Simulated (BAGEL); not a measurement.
# HF/cc-pVDZ (density fitting with cc-pvqz-jkfit) run of C6H6 (Benzvalene)

Aim: the vertical ionisation energy of C6H6 (Benzvalene) at HF/cc-pVDZ (density fitting with cc-pvqz-jkfit), from 2 runs. 

The results are computed with BAGEL 1.2.2.

2 further runs of the same task are left out: 2 set aside as unsound or not needed.

## 1. Starting point

The species is C6H6 (12 atoms), meant as a singlet with charge 0. SMILES: `C1=CC2C3C1C23`. Geometry: relaxed at PBE0-D4/def2-TZVP. This is one conformer, not always the lowest.

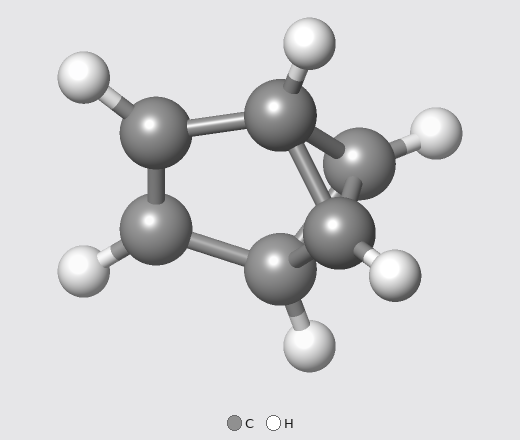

Viewed from a chosen angle; carbon grey, hydrogen white.

## 2. The energy at HF/cc-pVDZ (density fitting with cc-pvqz-jkfit)

input.json reads:

```json
{ "bagel": [

{
  "title": "molecule",
  "basis": "cc-pvdz.json",
  "df_basis": "cc-pvqz-jkfit",
  "angstrom": true,
  "geometry": [
    { "atom": "C", "xyz": [   -0.524790,   -1.200480,   -0.595490 ] },
    { "atom": "C", "xyz": [   -0.082000,   -1.277450,    0.657690 ] },
    { "atom": "C", "xyz": [    0.395270,    0.103330,    1.000410 ] },
    { "atom": "C", "xyz": [    0.887780,    0.776570,   -0.265960 ] },
    { "atom": "C", "xyz": [   -0.314560,    0.226720,   -1.008650 ] },
    { "atom": "C", "xyz": [   -0.425830,    1.110400,    0.218640 ] },
    { "atom": "H", "xyz": [   -0.950080,   -1.977870,   -1.213180 ] },
    { "atom": "H", "xyz": [   -0.056260,   -2.133250,    1.316240 ] },
    { "atom": "H", "xyz": [    0.817850,    0.372370,    1.960410 ] },
    { "atom": "H", "xyz": [    1.761520,    1.350110,   -0.539440 ] },
    { "atom": "H", "xyz": [   -0.576140,    0.614680,   -1.985180 ] },
    { "atom": "H", "xyz": [   -0.932760,    2.034850,    0.454530 ] }
  ]
},
{ "title": "hf" },
{ "title": "print", "file": "orbitals.molden", "orbitals": true }

]}
```

The basis set cc-pVDZ is read from a file made from the Basis Set Exchange's data (not shown).

Started as:

```console
$ BAGEL_NUM_THREADS=1 BAGEL input.json > input.out
```

What it wrote:

```text
* using 1 threads per process

  ===============================================================
  ===============================================================

  *** Geometry ***

  { "atom" : "C", "xyz" : [     -0.991709,     -2.268578,     -1.125313 ] },
  { "atom" : "C", "xyz" : [     -0.154958,     -2.414031,      1.242854 ] },
  { "atom" : "C", "xyz" : [      0.746952,      0.195265,      1.890501 ] },
  { "atom" : "C", "xyz" : [      1.677661,      1.467505,     -0.502592 ] },
  { "atom" : "C", "xyz" : [     -0.594432,      0.428439,     -1.906072 ] },
  { "atom" : "C", "xyz" : [     -0.804702,      2.098352,      0.413170 ] },
  { "atom" : "H", "xyz" : [     -1.795391,     -3.737633,     -2.292578 ] },
  { "atom" : "H", "xyz" : [     -0.106316,     -4.031258,      2.487333 ] },
  { "atom" : "H", "xyz" : [      1.545513,      0.703677,      3.704638 ] },
  { "atom" : "H", "xyz" : [      3.328790,      2.551338,     -1.019394 ] },
  { "atom" : "H", "xyz" : [     -1.088747,      1.161577,     -3.751447 ] },
  { "atom" : "H", "xyz" : [     -1.762661,      3.845309,      0.858937 ] },

  Number of auxiliary basis functions:      942

  Since a DF basis is specified, we compute 2- and 3-index integrals:
    o Being stored without compression. Storage requirement is 0.098 GB

  Number of basis functions:      114
  Number of electrons      :       42

    * METHOD: MOLECULE                             1.27

  *** RHF ***

  === Nuclear Repulsion ===
   215.3544894859

      * DIIS with orbital gradients will be used.

  === RHF iteration (cc-pvdz.json) ===
      0       -230.41502000          0.01291808           0.26
      1       -230.55843086          0.00698413           0.26
      2       -230.58670732          0.00159613           0.26
      3       -230.58924284          0.00025561           0.25
      4       -230.58930667          0.00008162           0.25
      5       -230.58931433          0.00001928           0.26
      6       -230.58931511          0.00000649           0.24
      7       -230.58931518          0.00000223           0.25
      8       -230.58931519          0.00000076           0.26
      9       -230.58931519          0.00000022           0.26
     10       -230.58931519          0.00000007           0.26
     11       -230.58931519          0.00000003           0.26
     12       -230.58931519          0.00000001           0.25
    * SCF iteration converged.

    * Permanent dipole moment:
           (   -0.081960,    -0.334112,     0.008437) a.u.

    * METHOD: HF                                   3.82

    * METHOD: PRINT                                0.03

  ===============================================================
```

Wall time 5.4 s (1 thread of Arm Neoverse V1, shared host); peak memory 0.28 GiB.

## 3. The doublet cation, same level

calc.json reads:

```json
{ "bagel": [

{
  "title": "molecule",
  "basis": "cc-pvdz.json",
  "df_basis": "cc-pvqz-jkfit",
  "angstrom": true,
  "geometry": [
    { "atom": "C", "xyz": [      -0.524790,      -1.200480,      -0.595490 ] },
    { "atom": "C", "xyz": [      -0.082000,      -1.277450,       0.657690 ] },
    { "atom": "C", "xyz": [       0.395270,       0.103330,       1.000410 ] },
    { "atom": "C", "xyz": [       0.887780,       0.776570,      -0.265960 ] },
    { "atom": "C", "xyz": [      -0.314560,       0.226720,      -1.008650 ] },
    { "atom": "C", "xyz": [      -0.425830,       1.110400,       0.218640 ] },
    { "atom": "H", "xyz": [      -0.950080,      -1.977870,      -1.213180 ] },
    { "atom": "H", "xyz": [      -0.056260,      -2.133250,       1.316240 ] },
    { "atom": "H", "xyz": [       0.817850,       0.372370,       1.960410 ] },
    { "atom": "H", "xyz": [       1.761520,       1.350110,      -0.539440 ] },
    { "atom": "H", "xyz": [      -0.576140,       0.614680,      -1.985180 ] },
    { "atom": "H", "xyz": [      -0.932760,       2.034850,       0.454530 ] }
  ]
},

{ "title": "uhf", "charge": 1, "nopen": 1 },

{ "title": "print", "file": "orbitals.molden", "orbitals": true }

]}
```

The basis set cc-pVDZ is read from a file made from the Basis Set Exchange's data (not shown).

Started as:

```console
$ BAGEL_NUM_THREADS=1 BAGEL calc.json > calc.out
```

What it wrote:

```text
* using 1 threads per process

  ===============================================================
  ===============================================================

  *** Geometry ***

  { "atom" : "C", "xyz" : [     -0.991709,     -2.268578,     -1.125313 ] },
  { "atom" : "C", "xyz" : [     -0.154958,     -2.414031,      1.242854 ] },
  { "atom" : "C", "xyz" : [      0.746952,      0.195265,      1.890501 ] },
  { "atom" : "C", "xyz" : [      1.677661,      1.467505,     -0.502592 ] },
  { "atom" : "C", "xyz" : [     -0.594432,      0.428439,     -1.906072 ] },
  { "atom" : "C", "xyz" : [     -0.804702,      2.098352,      0.413170 ] },
  { "atom" : "H", "xyz" : [     -1.795391,     -3.737633,     -2.292578 ] },
  { "atom" : "H", "xyz" : [     -0.106316,     -4.031258,      2.487333 ] },
  { "atom" : "H", "xyz" : [      1.545513,      0.703677,      3.704638 ] },
  { "atom" : "H", "xyz" : [      3.328790,      2.551338,     -1.019394 ] },
  { "atom" : "H", "xyz" : [     -1.088747,      1.161577,     -3.751447 ] },
  { "atom" : "H", "xyz" : [     -1.762661,      3.845309,      0.858937 ] },

  Number of auxiliary basis functions:      942

  Since a DF basis is specified, we compute 2- and 3-index integrals:
    o Being stored without compression. Storage requirement is 0.098 GB

  Number of basis functions:      114
  Number of electrons      :       42

    * METHOD: MOLECULE                             1.30

  *** Open-shell HF ***

  === Nuclear Repulsion ===
   215.3544894859

      * DIIS with orbital gradients will be used.

  === UHF iteration (cc-pvdz.json) ===
      0       -230.17660805          0.01882797           0.49
      1       -230.30263241          0.00708817           0.50
      2       -230.31724866          0.00359106           0.52
      3       -230.32064121          0.00133239           0.52
      4       -230.32254983          0.00063860           0.51
      5       -230.32319099          0.00029740           0.53
      6       -230.32330197          0.00005607           0.51
      7       -230.32330859          0.00002146           0.50
      8       -230.32331033          0.00000891           0.49
      9       -230.32331091          0.00000355           0.56
     10       -230.32331116          0.00000113           0.51
     11       -230.32331122          0.00000078           0.51
     12       -230.32331125          0.00000049           0.52
     13       -230.32331126          0.00000022           0.53
     14       -230.32331126          0.00000007           0.51
     15       -230.32331126          0.00000002           0.49
     16       -230.32331126          0.00000001           0.47
    * SCF iteration converged.

    * S^2 (UHF) is 0.7600

    * Permanent dipole moment:
           (    0.166163,     0.679157,    -0.016997) a.u.

    * METHOD: UHF                                  9.14

    * METHOD: PRINT                                0.04

  ===============================================================
```

Wall time 11 s (1 thread of Arm Neoverse V1, shared host); peak memory 0.28 GiB.

## 4. Results

Level: HF/cc-pVDZ (density fitting with cc-pvqz-jkfit).

| quantity | value |
| --- | --- |
| singlet C6H6: total energy | -230.58932 Eh |
| singlet C6H6: dipole moment | 0.87 D |
| singlet C6H6: HOMO energy | -8.55 eV |
| singlet C6H6: LUMO energy | 4.57 eV |
| singlet C6H6: HOMO–LUMO gap | 13.12 eV |
| doublet cation: total energy | -230.32331 Eh |
| doublet cation: ⟨S²⟩ | 0.760 |
| vertical ionisation energy (to the doublet cation) | 7.238 eV |

**Reading.** The vertical ionisation energy comes to 7.24 eV (167 kcal/mol). The negative HOMO energy of the first species, 8.55 eV, lies 1.31 eV above that difference.
